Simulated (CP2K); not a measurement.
# Al2NH5 (SMILES [AlH2][NH][AlH2]) at GFN2-xTB

What is the vertical electron affinity of Al2NH5 at GFN2-xTB? 

The calculation is run with CP2K 2026.2.

2 further runs of the same task are left out: 2 set aside as unsound or not needed.

### 1 The structure to begin with

Al2NH5: 8 atoms, total charge 0, spin state singlet. As SMILES, `[AlH2][NH][AlH2]`. Geometry: a GFN2-xTB relaxation, a rough one for these elements and not checked as a minimum.

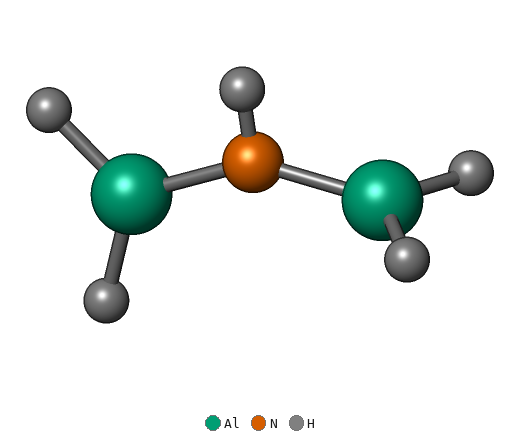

Viewed from a chosen angle; aluminium teal, nitrogen orange, hydrogen grey.

### 2 A single-point energy at GFN2-xTB

Contents of molecule.inp:

```
&force_eval
 method QUICKSTEP
 &dft
  &qs
   method XTB
   eps_default 1.0E-10
   &xtb
    gfn_type TBLITE
    &tblite
     method GFN2
    &end
    check_atomic_charges F
   &end
  &end
  ! no periodic images
  &poisson
   periodic NONE
   poisson_solver ANALYTIC
  &end
  ! self-consistent field
  &scf
   scf_guess ATOMIC
   eps_scf 1.0E-06
   max_scf 150
   added_mos 8
   &diagonalization
    algorithm STANDARD
   &end
   &mixing
    method DIRECT_P_MIXING
    alpha 0.4
   &end
  &end
  ! extra output
  &print
   &moments
    periodic F
    reference COM
    max_moment 1
   &end
   &mo ON
    energies T
    occupation_numbers T
    ndigits 6
    &each
     qs_scf 0
    &end
    add_last NUMERIC
   &end
   &hirshfeld OFF
   &end
  &end
 &end
 &subsys
  ! box in angstrom
  &cell
   abc 16.4 16.9 15.3
   periodic NONE
  &end
  &coord
   Al    -1.120790     1.102220    -0.744460
   N      0.163890     0.234050     0.187090
   Al     0.977690    -1.330900     0.587970
   H     -2.183550     0.387200    -1.602130
   H     -1.149120     2.644080    -0.669270
   H      0.634510     0.980080     0.713230
   H      2.224880    -1.785930    -0.197390
   H      0.452480    -2.230810     1.724970
  &end
  &topology
   &center_coordinates
   &end
  &end
 &end
&end

&global
 project_name molecule
 run_type ENERGY
 print_level MEDIUM
&end
```

Command:

```sh
$ OMP_NUM_THREADS=1 cp2k.psmp -i molecule.inp > molecule.out 2>&1
```

Standard output, cut to the lines that bear on the results:

```text
CP2K| version string:                                       CP2K version 2026.2
[...]
 GLOBAL| Method name                                                        CP2K
[...]
 GLOBAL| Run type                                                         ENERGY
[...]
                             - Atoms:                                          8
[...]
                             - Spherical basis functions:                     27
[...]
 Number of electrons:                                                         16
[...]
  *** SCF run converged in    16 steps ***
[...]
  Fermi energy:                                                -0.26284026370657
[...]
 TB_DIPOLE| Moment [Debye]          0.44981496       0.65175162       0.53230152
 TB_DIPOLE| Derivative [a.u.]       0.00000000       0.00000000       0.00000000
[...]
 ENERGY| Total FORCE_EVAL ( QS ) energy [hartree]             -7.657676368474648
[...]
```

Wall time 1.2 s (1 thread of Intel Xeon Platinum 8259CL at 2.50GHz (Skylake/Cascade Lake), shared host); peak memory 0.19 GiB.

### 3 The doublet anion

Contents of job.inp:

```
&FORCE_EVAL
  METHOD QS
  &DFT
    CHARGE -1
    MULTIPLICITY 2
    LSD T
    &QS
      METHOD XTB
      EPS_DEFAULT 1.0E-10
      &XTB
        GFN_TYPE TBLITE
        &TBLITE
          METHOD GFN2
        &END
        CHECK_ATOMIC_CHARGES F
      &END
    &END
    &POISSON
      PERIODIC NONE
      POISSON_SOLVER ANALYTIC
    &END
    # self-consistent field
    &SCF
      SCF_GUESS ATOMIC
      EPS_SCF 1.0E-06
      MAX_SCF 150
      ADDED_MOS 2
      &DIAGONALIZATION
        ALGORITHM STANDARD
      &END
      &MIXING
        METHOD DIRECT_P_MIXING
        ALPHA 0.4
      &END
      &SMEAR ON
        METHOD FERMI_DIRAC
        ELECTRONIC_TEMPERATURE [K] 300
      &END
    &END
    &PRINT
      &MOMENTS
        PERIODIC F
        REFERENCE COM
        MAX_MOMENT 1
      &END
      &MO ON
        ENERGIES T
        OCCUPATION_NUMBERS T
        NDIGITS 6
        &EACH
          QS_SCF 0
        &END
        ADD_LAST NUMERIC
      &END
      &HIRSHFELD OFF
      &END
    &END
  &END
  # structure
  &SUBSYS
    # box in angstrom
    &CELL
      ABC 16.4 16.9 15.3
      PERIODIC NONE
    &END
    &COORD
      Al    -1.120790     1.102220    -0.744460
      N      0.163890     0.234050     0.187090
      Al     0.977690    -1.330900     0.587970
      H     -2.183550     0.387200    -1.602130
      H     -1.149120     2.644080    -0.669270
      H      0.634510     0.980080     0.713230
      H      2.224880    -1.785930    -0.197390
      H      0.452480    -2.230810     1.724970
    &END
    &TOPOLOGY
      &CENTER_COORDINATES
      &END
    &END
  &END
&END
&GLOBAL
  PROJECT job
  RUN_TYPE ENERGY
  PRINT_LEVEL MEDIUM
&END
```

Command:

```sh
$ OMP_NUM_THREADS=1 cp2k.psmp -i job.inp -o job.out
```

Standard output, cut to the lines that bear on the results:

```text
CP2K| version string:                                       CP2K version 2026.2
[...]
 GLOBAL| Method name                                                        CP2K
[...]
 GLOBAL| Run type                                                         ENERGY
[...]
                             - Atoms:                                          8
[...]
                             - Spherical basis functions:                     27
[...]
 Number of electrons:                                                          9
[...]
  *** SCF run converged in    33 steps ***
[...]
  Fermi energy:                                                -0.04075773654754
[...]
 TB_DIPOLE| Moment [Debye]          0.46645392       0.90714810       0.63341654
 TB_DIPOLE| Derivative [a.u.]       0.00000000       0.00000000       0.00000000
[...]
 ENERGY| Total FORCE_EVAL ( QS ) energy [hartree]             -7.794285311778092
[...]
```

Run time: 1.2 s. Hardware: 1 thread of Intel Xeon Platinum 8259CL at 2.50GHz (Skylake/Cascade Lake), shared host; peak memory 0.19 GiB.

### 4 Summary of results

Level: GFN2-xTB.

```
                                                 quantity        value
                             singlet Al2NH5: total energy  -7.65768 Eh
singlet Al2NH5: dipole moment (from atomic charges alone)       0.95 D
                              singlet Al2NH5: HOMO energy    -11.05 eV
                              singlet Al2NH5: LUMO energy     -6.26 eV
                            singlet Al2NH5: HOMO–LUMO gap      4.79 eV
                              doublet anion: total energy  -7.79429 Eh
        doublet anion: HOMO energy (highest over α and β)     -1.22 eV
         doublet anion: LUMO energy (lowest over α and β)     -0.98 eV
        vertical electron affinity (to the doublet anion)     3.717 eV
```

What this shows: At fixed nuclei the extra electron is bound by 3.72 eV (86 kcal/mol). A minimal valence basis can't be trusted even for the sign of an electron affinity. No empirical shift is applied, and without it xTB methods put this difference several eV too high. The dipole (singlet Al2NH5) comes from point charges on the atoms alone, without atomic dipoles, so it is partial.
